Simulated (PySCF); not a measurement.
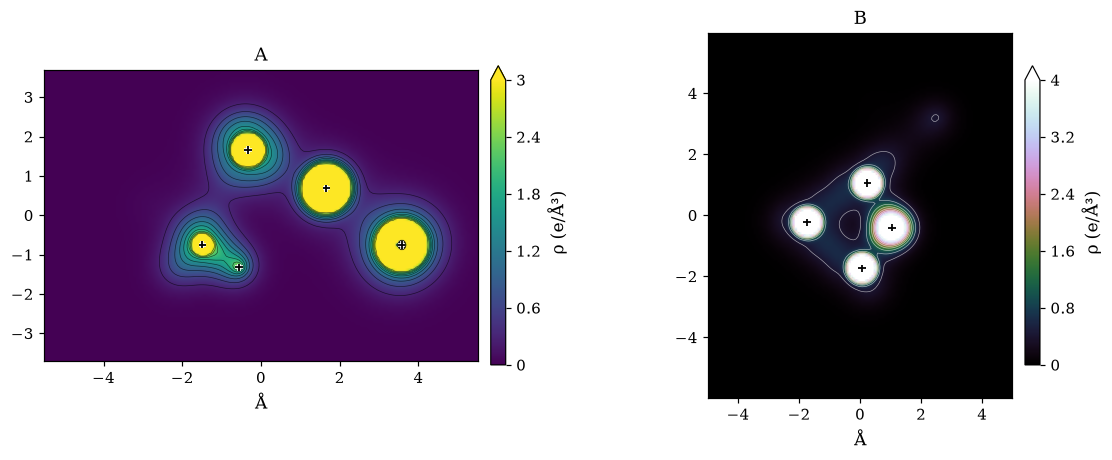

The electron density of 2 systems, each on a plane through atoms (crosses mark nuclei in the plane).

Method: CAM-B3LYP/def2-SVPD, SCF density, gas phase, scalar-relativistic core potentials on the heavy atoms in PySCF.

System 1: F₂H₆OSi₄, the plane of atoms O5, Si6 and Si7. Geometry: GFN2-xTB.

```xyz
13

F     3.2935    0.9501   -0.1763
Si    2.5155   -0.4704   -0.1065
Si    0.4048    0.0964    0.5632
F     0.3609   -0.0688    2.1870
O    -0.5691   -1.1600    0.0482
Si   -2.0986   -0.7149   -0.4014
Si   -1.4053    1.4969   -0.0313
H     2.6484   -0.9785   -1.4714
H     3.3737   -1.2678    0.7705
H    -2.2680   -1.2408   -1.7540
H    -3.0247   -1.3586    0.5267
H    -1.1997    2.3925   -1.1809
H    -2.0358    2.3242    1.0083
```

System 2: C₄H₈CuIS (Cu(THT)I), the plane of atoms S2, Cu1 and I15. Geometry: PBE0-D3(BJ)/def2-SVP; core potentials replace the inner electrons of I.

| atom | x (Å) | y (Å) | z (Å) |
| --- | --- | --- | --- |
| Cu | -1.4131 | -0.8514 | -2.0075 |
| S | -1.4467 | -0.7577 | 0.2116 |
| C | -0.9948 | 1.0268 | 0.4196 |
| C | 0.4702 | 1.0494 | 0.8458 |
| C | 1.1574 | -0.1483 | 0.2023 |
| C | 0.2732 | -1.3459 | 0.5007 |
| H | -1.6705 | 1.4659 | 1.1661 |
| H | -1.1559 | 1.5297 | -0.5430 |
| H | 0.9380 | 2.0035 | 0.5588 |
| H | 0.5386 | 0.9673 | 1.9428 |
| H | 1.2312 | -0.0090 | -0.8901 |
| H | 2.1758 | -0.3021 | 0.5912 |
| H | 0.4567 | -2.2123 | -0.1488 |
| H | 0.3466 | -1.6649 | 1.5513 |
| I | -0.9395 | -0.8270 | -4.3568 |

> Match each panel to its system.

Panel A is system 2, C₄H₈CuIS: the plane holds Cu, S, C, H and I. Cu–S (2.22 Å): the density is about 0.6 e/Å³ at the midpoint. Panel B is system 1, F₂H₆OSi₄: the plane holds Si and O. Si–O (1.66 Å): ρ is about 1.1 e/Å³ halfway.

Timing: of two timed runs behind this (TDDFT CAM-B3LYP/def2-SVPD; inputs of 13 to 15 atoms), the shorter took 91 s of wall time and the longer 6.5 min, on one thread of Intel Xeon Platinum 8488C or Intel Xeon at 2.7 GHz. The hosts were shared with other jobs, which can slow a run.
